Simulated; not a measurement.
## Geometry relaxation of GeNH3O

The run: geometry relaxation of GeNH3O. Method and program: wB97X-V/def2-SVP, RKS.

Figures and captions count atoms from 1; the log counts them from 0 in places.

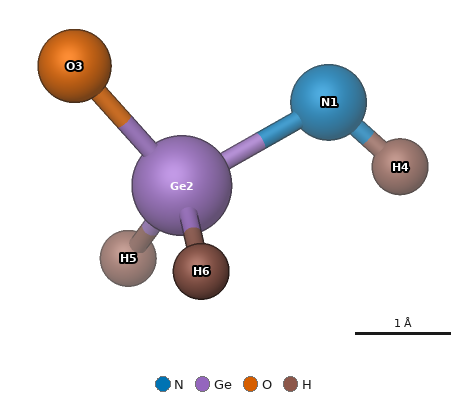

Fig. 1: The input geometry (ball-and-stick view, seen at a tilt; atoms are numbered from 1 in the order of the input). Sticks mark near contacts.

**Input**
```yaml
crystal:
  periodic: [false, false, false]
  atoms:
    - {symbol: N, position_ang: [-1.180000, -0.629600, -0.704300]}
    - {symbol: Ge, position_ang: [0.091800, 0.357900, 0.227300]}
    - {symbol: O, position_ang: [1.488100, -0.708500, 0.454200]}
    - {symbol: H, position_ang: [-2.073700, -0.127300, -0.724700]}
    - {symbol: H, position_ang: [0.468500, 1.575300, -0.644200]}
    - {symbol: H, position_ang: [-0.348300, 0.758200, 1.642900]}
basis:
  gaussian:
    orbitals: def2-SVP
hamiltonian:
  xc: {name: wB97X-V}
relax: {}
```

Run on 1 thread of Arm Neoverse V2, 24 GiB of memory available, shared host.

Command:
```bash
dft run job.yaml --threads 1 --pin off --max-ram 3480MiB --events-out events.jsonl --progress --plain --runs-dir runs
```

**Output**
```
The last accepted step is kept in runs//last_step.txt (removed where the run ends without a failure and the disk answers)
Functional definition: wB97X-V
  name "wB97X-V"
  parameter omega = 0.3/bohr
  parameter cx = 0.167
  parameter cx1 = 0.603
  parameter cx2 = 1.194
  parameter css0 = 0.556
  parameter css1 = -0.257
  parameter cos0 = 1.219
  parameter cos1 = -1.850
  parameter b = 6.0
  parameter c = 0.01
  exchange = spin_sum(e_x_unif_sr(omega)*poly(b97_u_x, 1 - cx, cx1, cx2)) + cx*exact_x_sr(omega) + exact_x_lr(omega)
  correlation = spin_sum(e_c_pw_same_spin*poly(b97_u_same, css0, css1))
      + integral(e_c_pw_opposite_spin*poly(b97_u_opposite, cos0, cos1)) + vv10(b, c)
801 factors; integrals over basis functions are off by at most 2.7e-4 eV
205 factors; integrals over basis functions are off by at most 7.0e-7 eV
mean field evaluation 1: about -60070.8474 eV, gradient 6.5e1 eV
mean field evaluation 2: about -59986.3258 eV, gradient 1.8e2 eV
mean field evaluation 4: about -60077.4090 eV, gradient 4.1e1 eV
mean field evaluation 8: about -60080.8966 eV, gradient 1.1e0 eV
mean field evaluation 16: about -60080.9464 eV, gradient 4.2e-1 eV
mean field evaluation 32: about -60080.3448 eV, gradient 1.5e1 eV
mean field -60080.97175532 eV, -2207.9349876628 hartree, gradient 1.4e-5 eV, S^2 0.000000; 2 other end points of the search recorded, 0 dependent functions left out
the calculation of the forces begins
reference -60080.97175393 eV, -2207.9349876117 hartree; 25, 25 occupied and 50, 50 virtual orbitals, 801 factors
relax step   1: F+E_penalty+E_count = -60080.97175532 eV  Δ(F+E_penalty+E_count) = +0.000e0 eV  max|allowed force component| = 2.124e0 eV/Å  Δτ_max = 0.0000 Å  (124 SCF iters, accepted)
these checks for a lower state are left out or cut short: starts, cluster_reference, orbital_swaps, neighbouring_geometries, increment
801 factors; integrals over basis functions are off by at most 3.1e-4 eV
205 factors; integrals over basis functions are off by at most 7.1e-7 eV
mean field -60081.25029515 eV, -2207.9452238127 hartree, gradient 1.6e-5 eV, S^2 0.000000; 0 other end points of the search recorded, 0 dependent functions left out
[... from here on the field's lines of each further geometry are left out, up to the last ...]
relax step   2: F+E_penalty+E_count = -60081.25029515 eV  Δ(F+E_penalty+E_count) = -2.785e-1 eV  max|allowed force component| = 1.635e0 eV/Å  Δτ_max = 0.1956 Å  (80 SCF iters, accepted)
relax step   3: F+E_penalty+E_count = -60081.48853878 eV  Δ(F+E_penalty+E_count) = -2.382e-1 eV  max|allowed force component| = 2.093e0 eV/Å  Δτ_max = 0.1967 Å  (74 SCF iters, accepted)
relax step   4: F+E_penalty+E_count = -60081.94140338 eV  Δ(F+E_penalty+E_count) = -4.529e-1 eV  max|allowed force component| = 2.131e0 eV/Å  Δτ_max = 0.1959 Å  (55 SCF iters, accepted)
relax step   5: F+E_penalty+E_count = -60082.50168911 eV  Δ(F+E_penalty+E_count) = -5.603e-1 eV  max|allowed force component| = 1.624e0 eV/Å  Δτ_max = 0.1901 Å  (46 SCF iters, accepted)
relax step   6: F+E_penalty+E_count = -60083.13906101 eV  Δ(F+E_penalty+E_count) = -6.374e-1 eV  max|allowed force component| = 1.854e0 eV/Å  Δτ_max = 0.1949 Å  (43 SCF iters, accepted)
relax step   7: F+E_penalty+E_count = -60083.84225507 eV  Δ(F+E_penalty+E_count) = -7.032e-1 eV  max|allowed force component| = 2.038e0 eV/Å  Δτ_max = 0.1948 Å  (39 SCF iters, accepted)
relax step   8: F+E_penalty+E_count = -60084.41173059 eV  Δ(F+E_penalty+E_count) = -5.695e-1 eV  max|allowed force component| = 2.105e0 eV/Å  Δτ_max = 0.1947 Å  (37 SCF iters, accepted)
relax step   9: F+E_penalty+E_count = -60084.71572739 eV  Δ(F+E_penalty+E_count) = -3.040e-1 eV  max|allowed force component| = 2.037e0 eV/Å  Δτ_max = 0.1949 Å  (34 SCF iters, accepted)
relax step  10: F+E_penalty+E_count = -60084.82027814 eV  Δ(F+E_penalty+E_count) = -1.046e-1 eV  max|allowed force component| = 6.265e-1 eV/Å  Δτ_max = 0.0897 Å  (34 SCF iters, accepted)
relax step  11: F+E_penalty+E_count = -60084.82095183 eV  Δ(F+E_penalty+E_count) = -6.737e-4 eV  max|allowed force component| = 3.428e-1 eV/Å  Δτ_max = 0.0913 Å  (30 SCF iters, accepted)
relax step  12: F+E_penalty+E_count = -60084.83575697 eV  Δ(F+E_penalty+E_count) = -1.481e-2 eV  max|allowed force component| = 9.965e-2 eV/Å  Δτ_max = 0.0538 Å  (30 SCF iters, accepted)
relax step  13: F+E_penalty+E_count = -60084.83633485 eV  Δ(F+E_penalty+E_count) = -5.779e-4 eV  max|allowed force component| = 3.110e-2 eV/Å  Δτ_max = 0.0047 Å  (27 SCF iters, accepted)
the calculation of the forces begins
reference -60084.83638399 eV, -2208.0770101468 hartree; 25, 25 occupied and 50, 50 virtual orbitals, 804 factors
relax step  14: F+E_penalty+E_count = -60084.83638537 eV  Δ(F+E_penalty+E_count) = -5.052e-5 eV  max|allowed force component| = 6.785e-3 eV/Å  Δτ_max = 0.0025 Å  (24 SCF iters, accepted)
804 factors; integrals over basis functions are off by at most 5.0e-4 eV
205 factors; integrals over basis functions are off by at most 5.4e-7 eV
mean field evaluation 128: about -60084.8211 eV, gradient 5.2e-1 eV
```

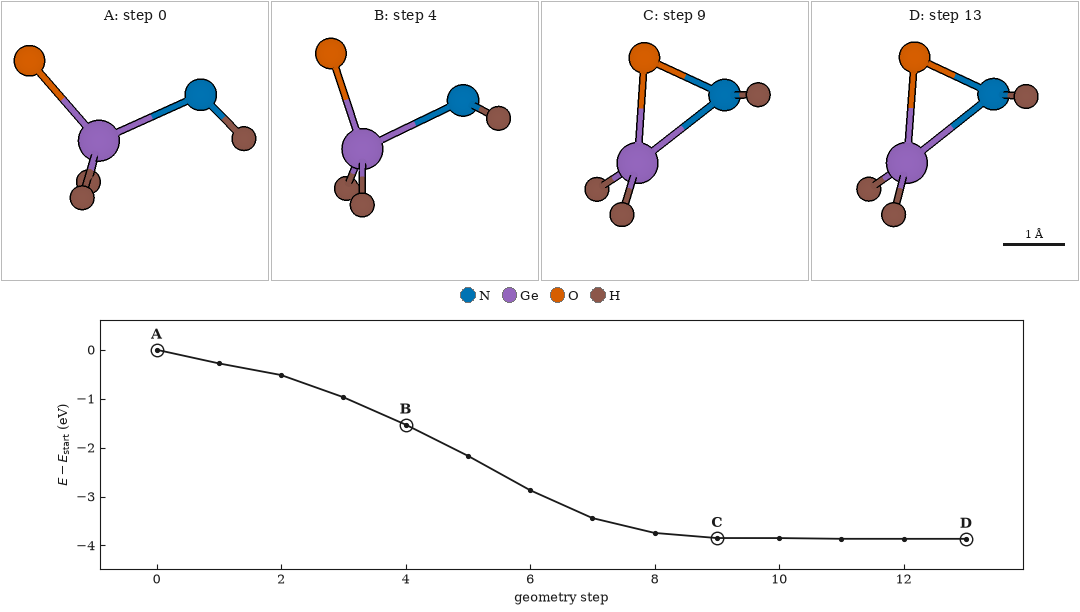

Fig. 2: Frames of the relaxation (ball-and-stick view, seen at a tilt) above the curves, on which the letters mark them (the first geometry is step 0 here and step 1 in the log).

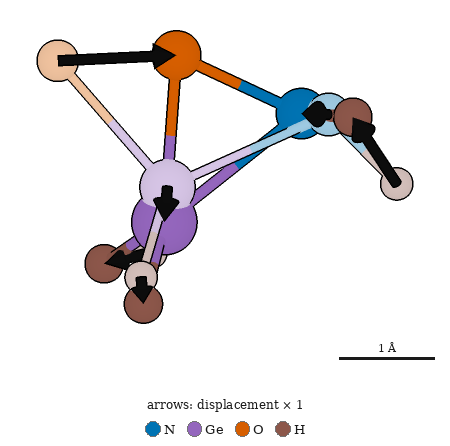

Fig. 3: Start (faint) and end (solid) with the displacements as black arrows, at true length (ball-and-stick view, seen at a tilt). The two geometries are laid on each other by the best rigid fit. The atom that moves furthest after the best rigid fit is O3 (1.25 Å). Largest moves by element: O 1.25 Å, H 1.00 Å, N 0.39 Å, Ge 0.39 Å. Among the contacts that change: N1–O3 2.910 → 1.510 Å, Ge2–H5 1.544 → 1.520 Å, Ge2–O3 1.772 → 1.790 Å, N1–Ge2 1.860 → 1.844 Å. New bonds form: N1–O3 (2.91 → 1.51 Å). Among the angles that change: N1–Ge2–O3 106.5° → 49.1°, O3–Ge2–H6 105.4° → 115.0°, N1–Ge2–H5 107.6° → 117.1°. Over 13 geometry steps the energy falls by 3.865 eV. The largest force component goes from 2.1 to 0.0068 eV/Å. (Atoms are counted from 1 in the order of the input.)

```
mean field -60084.83638537 eV, -2208.0770101974 hartree, gradient 7.1e-5 eV, S^2 0.000000; 1 other end points of the search recorded, 0 dependent functions left out
the calculation of the forces begins
reference -60084.83638399 eV, -2208.0770101468 hartree; 25, 25 occupied and 50, 50 virtual orbitals, 804 factors
Total energy: -60084.83638399 eV, -2208.0770101468 hartree
Atom 0 at    -0.822243    -0.524318    -0.783618 Å, force     0.001289     0.001668     0.001692 eV/Å
Atom 1 at     0.034118     0.761257     0.222861 Å, force    -0.004125    -0.006785     0.001585 eV/Å
Atom 2 at     0.419115    -0.966285    -0.045356 Å, force    -0.003493     0.002155    -0.001120 eV/Å
Atom 3 at    -1.590380    -0.939865    -0.239407 Å, force     0.001326    -0.003125    -0.000889 eV/Å
Atom 4 at     0.859819     1.792418    -0.528675 Å, force     0.004287     0.004025    -0.002577 eV/Å
Atom 5 at    -0.454030     1.102792     1.625396 Å, force     0.000716     0.002062     0.001308 eV/Å
Dipole moment:    -0.196490     0.598743     0.395689 e Å
```

**Trajectory as extended XYZ (Å, eV, eV/Å), 14 frames, from step=1 to step=14**
```
6
Properties=species:S:1:pos:R:3:forces:R:3 step=1 energy=-60080.97175
N    -1.1800   -0.6296   -0.7043    0.6952   0.3266  -0.2134
Ge    0.0918    0.3579    0.2273    2.1240  -1.2589  -0.4432
O     1.4881   -0.7085    0.4542   -1.6339   0.8389   0.1205
H    -2.0737   -0.1273   -0.7247   -0.5573  -0.0208   0.5287
H     0.4685    1.5753   -0.6442   -0.2815   0.1151  -0.0299
H    -0.3483    0.7582    1.6429   -0.3465  -0.0009   0.0373
6
Properties=species:S:1:pos:R:3:forces:R:3 step=2 energy=-60081.25029
N    -1.1156   -0.5473   -0.8177   -1.3592   0.6587   0.2817
Ge    0.1609    0.3662    0.1718    1.2223  -0.3608   0.6188
O     1.4409   -0.7629    0.5302   -1.2740   0.4743  -0.5293
H    -2.1062   -0.1886   -0.5418    1.6353  -0.8835  -0.1201
H     0.4702    1.6242   -0.6641    0.0341   0.0165  -0.0526
H    -0.4037    0.7343    1.5728   -0.2584   0.0948  -0.1984
6
Properties=species:S:1:pos:R:3:forces:R:3 step=3 energy=-60081.48854
N    -1.0711   -0.4594   -0.8814   -1.7231  -0.0613   0.8492
Ge    0.1865    0.4113    0.1709    0.3818   0.6934   0.8819
O     1.3364   -0.8303    0.4969   -0.8929  -0.1109  -0.7199
H    -2.0619   -0.3231   -0.4052    2.0929  -0.6609  -0.7830
H     0.5244    1.6591   -0.6678    0.2148  -0.0306   0.0220
H    -0.4678    0.7684    1.5378   -0.0734   0.1704  -0.2503
6
Properties=species:S:1:pos:R:3:forces:R:3 step=4 energy=-60081.94140
N    -1.0283   -0.4119   -0.8895   -1.3182  -0.5954   1.1745
Ge    0.1893    0.4864    0.1973    0.0024   0.8830   0.5121
O     1.1860   -0.9122    0.4016   -1.2453  -0.0464  -0.8271
H    -1.9832   -0.4770   -0.3323    2.1309  -0.3689  -0.9211
H     0.5916    1.7020   -0.6587    0.3268  -0.0766   0.1859
H    -0.5090    0.8387    1.5328    0.1034   0.2043  -0.1242
6
Properties=species:S:1:pos:R:3:forces:R:3 step=5 energy=-60082.50169
N    -0.9953   -0.4075   -0.8749   -0.2849  -0.6555   1.0990
Ge    0.1809    0.5494    0.2131   -0.4070   0.9672   0.1466
O     1.0221   -0.9515    0.3137   -1.4031  -0.2412  -0.9037
H    -1.8943   -0.5916   -0.3004    1.6243  -0.2900  -0.5706
H     0.6478    1.7352   -0.6422    0.3334  -0.0426   0.2233
H    -0.5148    0.8920    1.5419    0.1372   0.2620   0.0054
6
Properties=species:S:1:pos:R:3:forces:R:3 step=6 energy=-60083.13906
N    -0.9525   -0.4158   -0.8613    0.4612  -0.7312   1.2920
Ge    0.1645    0.6101    0.2227   -0.5258   0.5750  -0.0360
O     0.8513   -0.9862    0.2264   -1.8537   0.0900  -1.0968
H    -1.8015   -0.6937   -0.2695    1.4183  -0.2000  -0.4424
H     0.6988    1.7668   -0.6230    0.3297  -0.0131   0.2162
H    -0.5142    0.9448    1.5559    0.1704   0.2793   0.0671
6
Properties=species:S:1:pos:R:3:forces:R:3 step=7 energy=-60083.84226
N    -0.9101   -0.4295   -0.8510    0.9435  -0.9985   1.6290
Ge    0.1405    0.6608    0.2262   -0.5603   0.4492  -0.0489
O     0.6762   -1.0022    0.1428   -2.0381   0.3162  -1.3256
H    -1.7039   -0.7899   -0.2402    1.1955   0.0157  -0.5099
H     0.7493    1.7912   -0.5992    0.2874  -0.0318   0.1886
H    -0.5056    0.9957    1.5725    0.1721   0.2492   0.0668
6
Properties=species:S:1:pos:R:3:forces:R:3 step=8 energy=-60084.41173
N    -0.9016   -0.4312   -0.8518    0.9085  -1.6217   2.1055
Ge    0.0951    0.7082    0.2201   -0.3928   0.3162   0.1268
O     0.5014   -1.0003    0.0570   -1.4209   0.6018  -1.3678
H    -1.5934   -0.9287   -0.2137    0.6880   0.7439  -0.9506
H     0.8273    1.8079   -0.5526    0.0972  -0.1614   0.1129
H    -0.4825    1.0700    1.5923    0.1200   0.1211  -0.0268
6
Properties=species:S:1:pos:R:3:forces:R:3 step=9 energy=-60084.71573
N    -0.7985   -0.5207   -0.8027   -2.0107  -0.2753   0.3496
Ge    0.0634    0.7488    0.2316   -0.2383   0.6574  -0.0047
O     0.3515   -0.9785   -0.0656    2.0369  -0.6819   0.5625
H    -1.5530   -0.9414   -0.2005    0.1097   0.6197  -0.9447
H     0.8570    1.8128   -0.5286    0.0273  -0.2303   0.1070
H    -0.4740    1.1049    1.6171    0.0751  -0.0897  -0.0696
6
Properties=species:S:1:pos:R:3:forces:R:3 step=10 energy=-60084.82028
N    -0.8437   -0.5270   -0.7705    0.6265   0.2211  -0.3889
Ge    0.0229    0.7650    0.2133    0.0089   0.1716   0.1446
O     0.4244   -0.9512   -0.0408   -0.2424  -0.2225  -0.1195
H    -1.6042   -0.9764   -0.2653   -0.2424  -0.1376   0.4062
H     0.8766    1.7989   -0.5099   -0.0949  -0.0357  -0.0734
H    -0.4295    1.1167    1.6244   -0.0556   0.0031   0.0309
6
Properties=species:S:1:pos:R:3:forces:R:3 step=11 energy=-60084.82095
N    -0.7975   -0.5365   -0.7973    0.0044   0.1205  -0.0543
Ge    0.0276    0.7456    0.2263    0.2350   0.2752  -0.0088
O     0.4199   -0.9838   -0.0235   -0.0433   0.0203  -0.0144
H    -1.5856   -0.8887   -0.2486   -0.2051  -0.3428   0.0746
H     0.8226    1.7926   -0.5414    0.0585  -0.0375   0.0566
H    -0.4406    1.0968    1.6356   -0.0495  -0.0356  -0.0537
6
Properties=species:S:1:pos:R:3:forces:R:3 step=12 energy=-60084.83576
N    -0.8250   -0.5248   -0.7861    0.0662   0.0045  -0.0020
Ge    0.0335    0.7577    0.2219    0.0329   0.0411   0.0056
O     0.4169   -0.9707   -0.0486    0.0167   0.0526  -0.0043
H    -1.5857   -0.9410   -0.2362   -0.0997  -0.0269   0.0129
H     0.8607    1.7959   -0.5239   -0.0178  -0.0433   0.0037
H    -0.4541    1.1089    1.6239    0.0017  -0.0281  -0.0158
6
Properties=species:S:1:pos:R:3:forces:R:3 step=13 energy=-60084.83633
N    -0.8236   -0.5244   -0.7843    0.0272   0.0033  -0.0031
Ge    0.0334    0.7601    0.2226    0.0084   0.0245   0.0067
O     0.4186   -0.9668   -0.0465    0.0014   0.0015  -0.0046
H    -1.5890   -0.9412   -0.2388   -0.0311  -0.0101   0.0072
H     0.8607    1.7931   -0.5269   -0.0061  -0.0108  -0.0006
H    -0.4537    1.1052    1.6252    0.0002  -0.0084  -0.0057
6
Properties=species:S:1:pos:R:3:forces:R:3 step=14 energy=-60084.83639
N    -0.8222   -0.5243   -0.7836    0.0013   0.0017   0.0017
Ge    0.0341    0.7613    0.2229   -0.0041  -0.0068   0.0016
O     0.4191   -0.9663   -0.0454   -0.0035   0.0022  -0.0011
H    -1.5904   -0.9399   -0.2394    0.0013  -0.0031  -0.0009
H     0.8598    1.7924   -0.5287    0.0043   0.0040  -0.0026
H    -0.4540    1.1028    1.6254    0.0007   0.0021   0.0013
```

**Results in brief**

```csv
quantity,value
outcome,converged
total energy,−2208.077010 hartree
basis functions,75
largest force,0.008 eV/Å
SCF solution under orbital rotations,stable
dipole moment,3.57 D
wall time,1.8 min
peak memory,0.2 GiB
```
